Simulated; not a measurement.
# Al(111) + 1 ML O (hollow) / vacuum / Al(111) under bias

Does a monolayer on one electrode make the current depend on the sign of the bias? Case: Al(111) + 1 ML O (hollow) / vacuum / Al(111).

Main program and level: unnamed code; plane-wave DFT, PBE, PAW files; relaxation of a short slab with its outermost layers held, in the first sound run; inputs show where later runs differ.

## 1. The structure

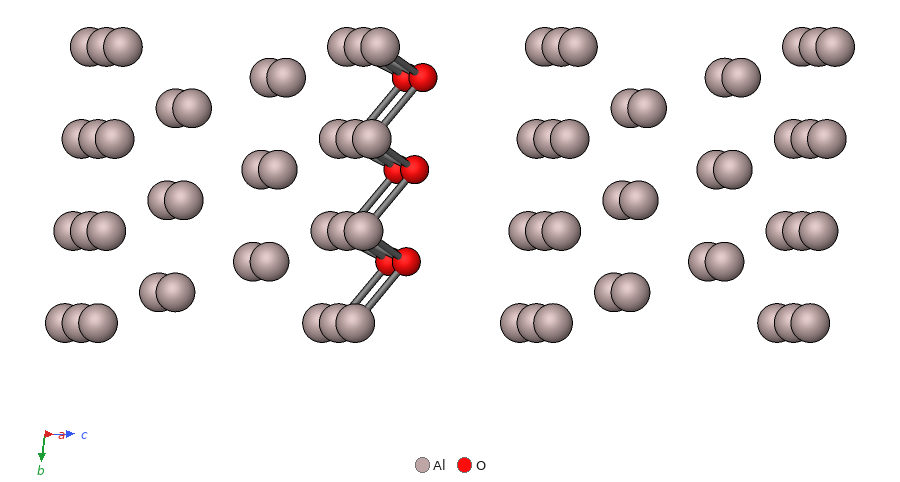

The starting structure, seen from the side, with the c axis across the page (aluminium light grey, oxygen red). 2×3×1 cells are drawn. Bonds to atoms that aren't drawn are left out. Some periodic images of atoms are drawn too.

The cell holds 9 atoms: 8 Al and 1 O. Cell: a = 2.862 Å, b = 2.862 Å, c = 34.415 Å, α = 90.0°, β = 90.0°, γ = 120.0°. It derives from Al. Vacuum lies along c.

## 2. Relaxing the junction's middle

The distances at the junction aren't known in advance. A short slab of four layers a side finds them cheaply; its lowest layers are held, and so are the top ones, which fixes the distance between the electrodes.

File input.yaml:

```yaml
crystal:
  lattice:
    - [2.862347037, 0.0, 0.0]
    - [-1.4311735185, 2.4788652485, 0.0]
    - [0.0, 0.0, 34.4152964683]
  atoms:
    - { symbol: Al, position: [0.0, 0.0, 0.1743410813] }
    - { symbol: Al, position: [0.3333333333, 0.6666666667, 0.2422497385] }
    - { symbol: Al, position: [0.6666666667, 0.3333333333, 0.3101583956] }
    - { symbol: Al, position: [0.0, 0.0, 0.3780670528] }
    - { symbol: O, position: [0.6666666667, 0.3333333333, 0.418535019] }
    - { symbol: Al, position: [0.0, 0.0, 0.5347624065] }
    - { symbol: Al, position: [0.3333333333, 0.6666666667, 0.6026710637] }
    - { symbol: Al, position: [0.6666666667, 0.3333333333, 0.6705797209] }
    - { symbol: Al, position: [0.0, 0.0, 0.738488378] }
kpoints:
  mp_grid: { grid: [10, 10, 1] }
hamiltonian:
  xc: pbe
scf:
  occupations: { method: fermi_dirac, width: 0.1 }
relax:
  f_tol: 0.03
  max_steps: 80
  constraints: [{ sites: [0, 1, 8, 7] }]
output:
  write_potential: true
  write_density: true
  volumetric_format: npy
```

Started as:

```bash
$ dft run input.yaml --threads 8 --pin off --max-ram 14336MiB --backend cpu --events-out ev --progress --plain --runs-dir out
```

Numbers of over 12 decimals in the logs are rounded to 6 here.

What it wrote:

```text
Engine: dft, aarch64-unknown-linux-gnu
Pseudopotentials: kind: paw
Pseudopotential: Al, paw, valence charge 3, recommended cutoff 420 eV (normal), Al.paw
Pseudopotential: O, paw, valence charge 6, recommended cutoff 420 eV (normal), O.paw
Functional definition: PBE
  parameter kappa = 0.804
  parameter beta = 0.066725
  exchange = pbe_x(kappa = kappa, mu = beta*pi^2/3)
  correlation = pbe_c(beta = beta)
Crystal: 9 atoms, lattice volume = 244.189 Å³
Basis set: ecut = 420 eV, 4795 PW (Γ), exchange–correlation on 40×40×480 points (8 copies of the dense FFT grid, shifted against one another)
Bands: 24, of which v1, the nominal top of the filled ones, is band 15 counted from 1 (14 counted from 0)
Symmetry: 6 space group operations
Space group: P3m1 (ITA 156), of the structure as read, at distance tolerance 6.3e-5 Å
k-points: 14 of 100 (time reversal used)
Non-local potential: Al, projectors of the file, l = 0: 2, l = 1: 2, l = 2: 1
Non-local potential: O, projectors of the file, l = 0: 2, l = 1: 2, l = 2: 1
PAW form: soft (Blöchl's): semilocal exchange-correlation on the pseudo side does not see the compensation charge
PAW one-centre angular grid: Al, 110 points (default); XC on 64 Gauss nodes
PAW one-centre angular grid: O, 110 points (default); XC on 64 Gauss nodes
Initial density: superposition of atomic densities (neutral atoms: chi_scale 0, normalization atom), corrected by the library's trained network
Initial wavefunctions: pseudopotential atomic-orbital guess
Functional: x = pbe(κ = 0.804, μ = 0.219515), c = pbe(β = 0.066725)
SCF iter   1: F=—  HF=-4866.388710 eV  |F-HF|=—  |Δ(HF+E_count)|=         —  Δρ=1.60e-2  dr2=4.30e1  ethr=1.77e-3  ⟨swp⟩=10.6  Hψ=2411  notcnv=0  defer=3
preconditioner: auto → LDOS  [metal: Δε(μ)=0.079 eV  Ē_g=6.627 eV  σ=0.100 eV  W_gap=0.19  n_scr=20 (ndim 8)  ℏωp=12.6 eV  f_vac=0.308  D(μ)=4.10/eV (n_scr^D=18)  β→1.0]
SCF iter   2: F=—  HF=-4865.746752 eV  |F-HF|=—  |Δ(HF+E_count)|=   6.42e-1  Δρ=9.21e-3  dr2=3.08e0  ethr=1.77e-3  ⟨swp⟩=2.6  Hψ=618  notcnv=0  defer=13
SCF iter   3: F=—  HF=-4865.711147 eV  |F-HF|=—  |Δ(HF+E_count)|=   3.56e-2  Δρ=3.82e-3  dr2=5.45e-1  ethr=1.77e-3  ⟨swp⟩=1.8  Hψ=492  notcnv=0  defer=12
SCF iter   4: F=—  HF=-4865.708227 eV  |F-HF|=—  |Δ(HF+E_count)|=   2.92e-3  Δρ=6.84e-4  dr2=8.40e-3  ethr=1.77e-3  ⟨swp⟩=1.4  Hψ=343  notcnv=0  defer=12
SCF iter   5: F=—  HF=-4865.708354 eV  |F-HF|=—  |Δ(HF+E_count)|=   1.27e-4  Δρ=6.17e-4  dr2=8.02e-3  ethr=2.80e-5  ⟨swp⟩=1.6  Hψ=378  notcnv=0  defer=13
SCF iter   6: F=—  HF=-4865.708194 eV  |F-HF|=—  |Δ(HF+E_count)|=   1.60e-4  Δρ=9.35e-5  dr2=2.13e-4  ethr=2.67e-5  ⟨swp⟩=1.0  Hψ=323  notcnv=0  defer=13
SCF iter   7: F=-4865.708191 eV  HF=-4865.708194 eV  |F-HF|=2.36e-6  |Δ(HF+E_count)|=   9.20e-8  Δρ=1.92e-5  dr2=3.00e-6  ethr=7.50e-8  ⟨swp⟩=11.3  Hψ=3002  notcnv=0
SCF 1 converged in 7 iterations: F = -4865.708191 eV  dr2 = 3.00e-6
  greatest PAW one-centre occupation: 0.876 electrons in one spin orbital (limit 2), on the O atom at site 4 (counted from 0), in its partial waves of l = 0
relax step   1: F+E_penalty+E_count = -4865.70819139 eV  Δ(F+E_penalty+E_count) = +0.000e0 eV  max|allowed force component| = 5.642e0 eV/Å  Δτ_max = 0.0000 Å  (7 SCF iters, dr2 threshold 2.25e-5 eV, accepted)
Initial density: handed on by an earlier stage of this run
Initial wavefunctions: those handed on with the density
SCF iter   1: F=—  HF=-4867.577464 eV  |F-HF|=—  |Δ(HF+E_count)|=         —  Δρ=1.31e-2  dr2=9.31e-1  ethr=3.10e-3  ⟨swp⟩=4.9  Hψ=1322  notcnv=0  defer=8
preconditioner: auto → LDOS  [metal: Δε(μ)=0.075 eV  Ē_g=6.773 eV  σ=0.100 eV  W_gap=0.18  n_scr=20 (ndim 8)  ℏωp=12.6 eV  f_vac=0.303  D(μ)=3.89/eV (n_scr^D=18)  β→1.0]
SCF iter   2: F=—  HF=-4867.475352 eV  |F-HF|=—  |Δ(HF+E_count)|=   1.02e-1  Δρ=8.59e-3  dr2=1.25e-1  ethr=3.10e-3  ⟨swp⟩=2.3  Hψ=774  notcnv=0  defer=11
SCF iter   3: F=—  HF=-4867.446582 eV  |F-HF|=—  |Δ(HF+E_count)|=   2.88e-2  Δρ=1.37e-3  dr2=1.63e-2  ethr=4.16e-4  ⟨swp⟩=2.1  Hψ=645  notcnv=0  defer=13
SCF iter   4: F=—  HF=-4867.445103 eV  |F-HF|=—  |Δ(HF+E_count)|=   1.48e-3  Δρ=3.05e-4  dr2=1.08e-3  ethr=5.44e-5  ⟨swp⟩=2.0  Hψ=441  notcnv=0  defer=13
SCF iter   5: F=—  HF=-4867.445020 eV  |F-HF|=—  |Δ(HF+E_count)|=   8.28e-5  Δρ=5.93e-5  dr2=1.75e-4  ethr=3.59e-6  ⟨swp⟩=2.1  Hψ=470  notcnv=0  defer=13
SCF iter   6: F=-4867.445017 eV  HF=-4867.445020 eV  |F-HF|=3.19e-6  |Δ(HF+E_count)|=   2.40e-7  Δρ=1.61e-5  dr2=3.57e-6  ethr=3.33e-7  ⟨swp⟩=11.3  Hψ=2829  notcnv=0
SCF 2 converged in 6 iterations: F = -4867.445017 eV  dr2 = 3.57e-6
  greatest PAW one-centre occupation: 0.870 electrons in one spin orbital (limit 2), on the O atom at site 4 (counted from 0), in its partial waves of l = 0
relax step   2: F+E_penalty+E_count = -4867.44501664 eV  Δ(F+E_penalty+E_count) = -1.737e0 eV  max|allowed force component| = 3.762e0 eV/Å  Δτ_max = 0.1947 Å  (6 SCF iters, dr2 threshold 1.00e-4 eV, accepted)
SCF iter   1: F=—  HF=-4868.273235 eV  |F-HF|=—  |Δ(HF+E_count)|=         —  Δρ=1.15e-2  dr2=2.61e0  ethr=3.10e-3  ⟨swp⟩=4.8  Hψ=1377  notcnv=0  defer=3
preconditioner: auto → LDOS  [metal: Δε(μ)=0.144 eV  Ē_g=7.159 eV  σ=0.100 eV  W_gap=0.34  n_scr=20 (ndim 8)  ℏωp=12.6 eV  f_vac=0.305  D(μ)=3.90/eV (n_scr^D=18)  β→1.0]
SCF iter   2: F=—  HF=-4868.073719 eV  |F-HF|=—  |Δ(HF+E_count)|=   2.00e-1  Δρ=1.05e-2  dr2=2.12e-1  ethr=3.10e-3  ⟨swp⟩=3.4  Hψ=828  notcnv=0  defer=12
SCF iter   3: F=—  HF=-4868.016530 eV  |F-HF|=—  |Δ(HF+E_count)|=   5.72e-2  Δρ=1.84e-3  dr2=2.79e-2  ethr=7.06e-4  ⟨swp⟩=2.8  Hψ=777  notcnv=0  defer=12
SCF iter   4: F=—  HF=-4868.013727 eV  |F-HF|=—  |Δ(HF+E_count)|=   2.80e-3  Δρ=3.43e-4  dr2=1.96e-3  ethr=9.31e-5  ⟨swp⟩=2.0  Hψ=433  notcnv=0  defer=12
SCF iter   5: F=—  HF=-4868.013652 eV  |F-HF|=—  |Δ(HF+E_count)|=   7.49e-5  Δρ=1.04e-4  dr2=2.53e-4  ethr=6.54e-6  ⟨swp⟩=2.3  Hψ=479  notcnv=0  defer=12
SCF iter   6: F=-4868.013670 eV  HF=-4868.013674 eV  |F-HF|=3.93e-6  |Δ(HF+E_count)|=   2.15e-5  Δρ=2.32e-5  dr2=7.01e-6  ethr=3.33e-7  ⟨swp⟩=11.6  Hψ=3010  notcnv=0
SCF 3 converged in 6 iterations: F = -4868.013670 eV  dr2 = 7.01e-6
  greatest PAW one-centre occupation: 0.868 electrons in one spin orbital (limit 2), on the O atom at site 4 (counted from 0), in its partial waves of l = 0
relax step   3: F+E_penalty+E_count = -4868.01366972 eV  Δ(F+E_penalty+E_count) = -5.687e-1 eV  max|allowed force component| = 5.657e-1 eV/Å  Δτ_max = 0.1930 Å  (6 SCF iters, dr2 threshold 1.00e-4 eV, accepted)
[...]
relax step   4: F+E_penalty+E_count = -4868.04394602 eV  Δ(F+E_penalty+E_count) = -3.028e-2 eV  max|allowed force component| = 3.004e-1 eV/Å  Δτ_max = 0.1930 Å  (5 SCF iters, dr2 threshold 2.00e-5 eV, accepted)
[...]
relax step   5: F+E_penalty+E_count = -4868.05356884 eV  Δ(F+E_penalty+E_count) = -9.623e-3 eV  max|allowed force component| = 8.188e-2 eV/Å  Δτ_max = 0.0633 Å  (6 SCF iters, dr2 threshold 5.64e-6 eV, accepted)
SCF iter   1: F=—  HF=-4868.055983 eV  |F-HF|=—  |Δ(HF+E_count)|=         —  Δρ=1.45e-3  dr2=6.62e-3  ethr=1.67e-4  ⟨swp⟩=2.7  Hψ=956  notcnv=0  defer=12
preconditioner: auto → LDOS  [metal: Δε(μ)=0.053 eV  Ē_g=7.275 eV  σ=0.100 eV  W_gap=0.13  n_scr=20 (ndim 8)  ℏωp=12.6 eV  f_vac=0.319  D(μ)=3.72/eV (n_scr^D=18)  β→1.0]
SCF iter   2: F=—  HF=-4868.054949 eV  |F-HF|=—  |Δ(HF+E_count)|=   1.03e-3  Δρ=6.72e-4  dr2=3.01e-3  ethr=2.21e-5  ⟨swp⟩=2.0  Hψ=669  notcnv=0  defer=12
SCF iter   3: F=—  HF=-4868.054424 eV  |F-HF|=—  |Δ(HF+E_count)|=   5.25e-4  Δρ=1.38e-4  dr2=1.91e-4  ethr=1.00e-5  ⟨swp⟩=2.0  Hψ=408  notcnv=0  defer=12
SCF iter   4: F=—  HF=-4868.054419 eV  |F-HF|=—  |Δ(HF+E_count)|=   5.41e-6  Δρ=7.16e-5  dr2=2.02e-5  ethr=6.38e-7  ⟨swp⟩=2.1  Hψ=502  notcnv=0  defer=12
SCF iter   5: F=—  HF=-4868.054401 eV  |F-HF|=—  |Δ(HF+E_count)|=   1.80e-5  Δρ=2.31e-5  dr2=2.16e-6  ethr=6.73e-8  ⟨swp⟩=2.2  Hψ=533  notcnv=0  defer=12
SCF iter   6: F=—  HF=-4868.054401 eV  |F-HF|=—  |Δ(HF+E_count)|=   5.42e-8  Δρ=2.76e-6  dr2=1.42e-7  ethr=7.20e-9  ⟨swp⟩=2.2  Hψ=447  notcnv=0  defer=12
SCF iter   7: F=-4868.054401 eV  HF=-4868.054401 eV  |F-HF|=1.95e-9  |Δ(HF+E_count)|=   1.27e-8  Δρ=5.56e-7  dr2=2.68e-9  ethr=3.33e-10  ⟨swp⟩=9.9  Hψ=2242  notcnv=0
SCF 6 converged in 7 iterations: F = -4868.054401 eV  dr2 = 2.68e-9
relax step   6: F+E_penalty+E_count = -4868.05440092 eV  Δ(F+E_penalty+E_count) = -8.321e-4 eV  max|allowed force component| = 6.180e-3 eV/Å  Δτ_max = 0.0312 Å  (7 SCF iters, accepted)
NSCF: frozen V_eff on 14 k-points
the band table was solved once a step of the walk had ended and its energy, with any forces and stress, was formed, with the checks that follow a solve (2505 applications of the Hamiltonian). They found nothing against the state; the energy, forces and stress were not computed again (output.eigenvalues in the input reference)
WARN: The output density's exchange-correlation potential varies sharply where the density is thin. Do not read a vacuum level from v_tot or v_xc, or from such a field of the output density. On a cell that repeats whose density bears no net charge and no dipole along the vacuum's axis use v_es (v_loc + v_h of the components); under efield.dipole_correction with no amplitude use v_es + v_field, which holds any externa [...]
SCF converged after 7 iterations
Free energy (F): -4868.054401 eV
Harris-Foulkes:  -4868.054401 eV  (|F-HF|=1.95e-9)
Internal energy: -4867.935259 eV  (E = F + TS)
E sigma→0 (E₀):  -4867.994830 eV
Entropy (-TS):   -0.119142 eV (-13.238 meV/atom)
Fermi energy:    2.884184 eV
--- Per-component energies (eV) ---
  E_band       = -85.820231
  E_kinetic    = 356.527345
  E_local      = -10953.115137  (includes V_loc(G=0)·N_el)
  E_nonlocal   = 130.824246
  E_hartree    = 5384.086900
  E_xc         = -389.484124
  E_vxc        = -322.818842  (∫ρ·V_xc dr)
  E_paw        = -3897.080218  (= ΣΔE_a)
  E_vpaw       = -65.414440  (= ΣTr[D̂ρ^β])
  E_aug_tail   = 0.002472  (compensation charges beyond the density's cutoff)
  E_ewald      = 4500.303257
  E_smearing   = -0.119142  (= −TS)
  E_closure    = 0.000000  (closes the sum)
  Σ components = -4868.054401   (vs F -4868.054401, Δ=0.00e0)
--- Forces (eV/Å), atoms counted from 1 ---
  atom   1  Al     0.00000000     0.00000000    -0.04563383
  atom   2  Al     0.00000000     0.00000000     0.05022562
  atom   3  Al     0.00000000     0.00000000     0.00069908
  atom   4  Al     0.00000000    -0.00000000     0.00618047
  atom   5  O      0.00000000     0.00000000    -0.00570669
  atom   6  Al     0.00000000     0.00000000    -0.00018370
  atom   7  Al     0.00000000     0.00000000     0.00042548
  atom   8  Al    -0.00000000    -0.00000000    -0.11874008
  atom   9  Al    -0.00000000    -0.00000000     0.11271317
  max |Σ_I F_I| component: 2.05e-5 eV/Å
--- Band table (eV; the first three rows and the last of 14) ---
  k-point 0: bands = [... 11 lower, -0.7380, -0.5780, 2.1442, 2.3351, 4.7978, 5.1442, 6.5233, 6.6193, ... 5 higher]
  k-point 1: bands = [... 11 lower, -0.5147, -0.3574, 2.3929, 2.5649, 5.0544, 5.4011, 6.7759, 6.8682, ... 5 higher]
  k-point 2: bands = [... 11 lower, 0.0751, 0.3065, 3.0693, 3.1983, 5.6733, 6.0061, 6.9209, 6.9887, ... 5 higher]
  k-point 13: bands = [... 11 lower, 0.8183, 0.8495, 1.5768, 1.6458, 1.7693, 2.2111, 2.8113, 2.8270, ... 5 higher]
--- Relaxed structure (6 steps of the walk, 6 accepted, 0 SCFs on fresh bases) ---
  F+E_penalty+E_count = -4868.05440092 eV   max|allowed force component| = 6.180e-3 eV/Å
  atoms:
    - { symbol: Al, position: [-2.878355989807818e-17, -1.6447748512725936e-17, 0.1743410813] }
    - { symbol: Al, position: [0.333333, 0.666667, 0.242250] }
    - { symbol: Al, position: [0.666667, 0.333333, 0.309520] }
    - { symbol: Al, position: [-2.878355989807818e-17, -1.644774851272592e-17, 0.378856] }
    - { symbol: O, position: [0.666667, 0.333333, 0.400583] }
    - { symbol: Al, position: [-2.878355989807819e-17, -1.644774851272594e-17, 0.532623] }
    - { symbol: Al, position: [0.333333, 0.666667, 0.601913] }
    - { symbol: Al, position: [0.666667, 0.333333, 0.670580] }
    - { symbol: Al, position: [-2.878355989807818e-17, -1.6447748512725936e-17, 0.738488] }
```

Run time: 5.5 s. Hardware: 8 threads of Arm Neoverse V2, shared host; peak memory 0.62 GiB.

Step by step:

| step | energy less that of the first step (eV) | largest force component (eV/Å) |
| --- | --- | --- |
| 1 | 0.0000 | 5.6418 |
| 2 | -1.7368 | 3.7624 |
| 3 | -2.3055 | 0.5657 |
| 4 | -2.3358 | 0.3004 |
| 5 | -2.3454 | 0.0819 |
| 6 | -2.3462 | 0.0062 |

Forces are held to the 6 operations that the run works with; a distortion that breaks them can't arise in this run.

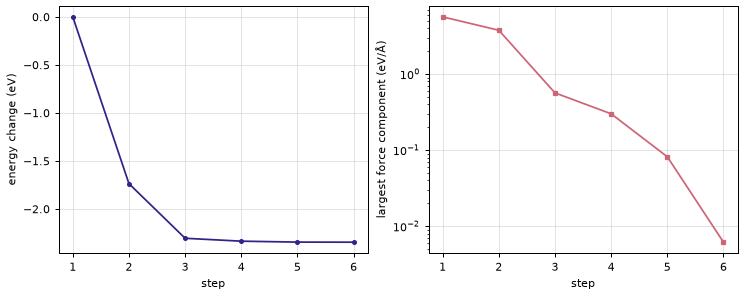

Energy and largest force along the relaxation.

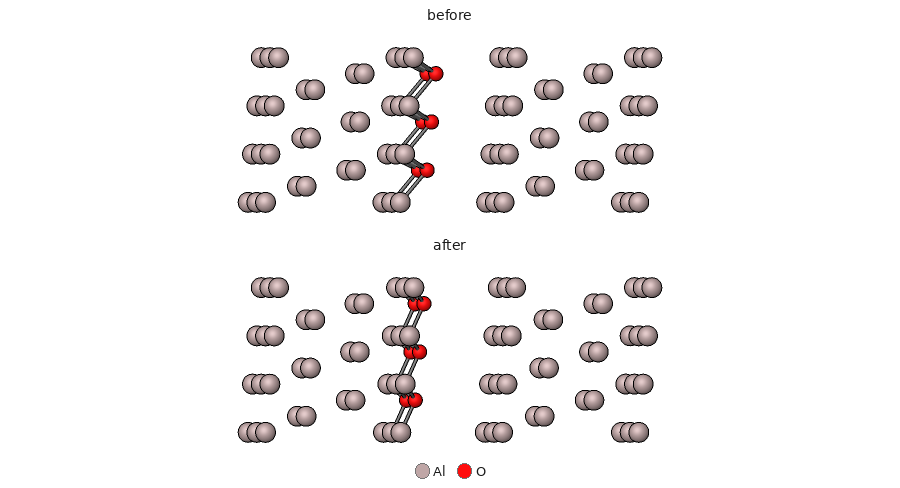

The structure before and after the relaxation, drawn at the same scale. Bonds to atoms that aren't drawn are left out.

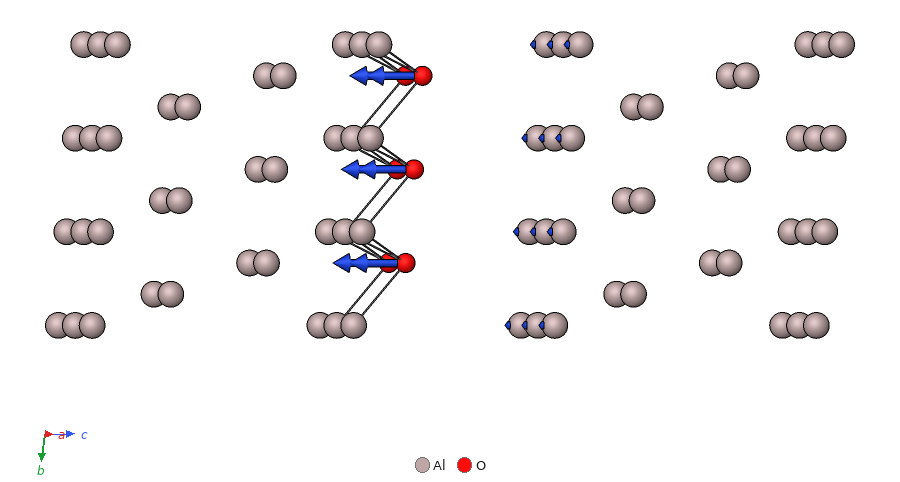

Displacements in the relaxation, exaggerated; the longest in the cell stands for 0.62 Å. Bonds to atoms that aren't drawn are left out. 2×3×1 cells are drawn. Some periodic images of atoms are drawn too.

The atoms that moved most (Å):

| atom | dx | dy | dz | length |
| --- | --- | --- | --- | --- |
| O5 | 0.000 | 0.000 | -0.618 | 0.618 |
| Al6 | 0.000 | 0.000 | -0.074 | 0.074 |
| Al4 | 0.000 | 0.000 | 0.027 | 0.027 |
| Al7 | 0.000 | 0.000 | -0.026 | 0.026 |
| Al3 | 0.000 | 0.000 | -0.022 | 0.022 |

Numbers from this step:

- free energy: -4868.0544 eV
- energy at zero smearing: -4867.9948 eV
- Fermi energy: 2.884 eV

The largest force component on a free atom ends at 0.0062 eV/Å, under the tolerance of 0.03, after 6 steps.

[end of part 1 of 2]

[Logs are printed without paths, hosts, clocks, repeated set-up lines and the standing remarks that a program may print on its own settings, such as how far it seeks lower states.]

[Hosts, paths, dates, database ids (printed as entryN), source tags and the programs' standing remarks are cut or masked in the printed files.]
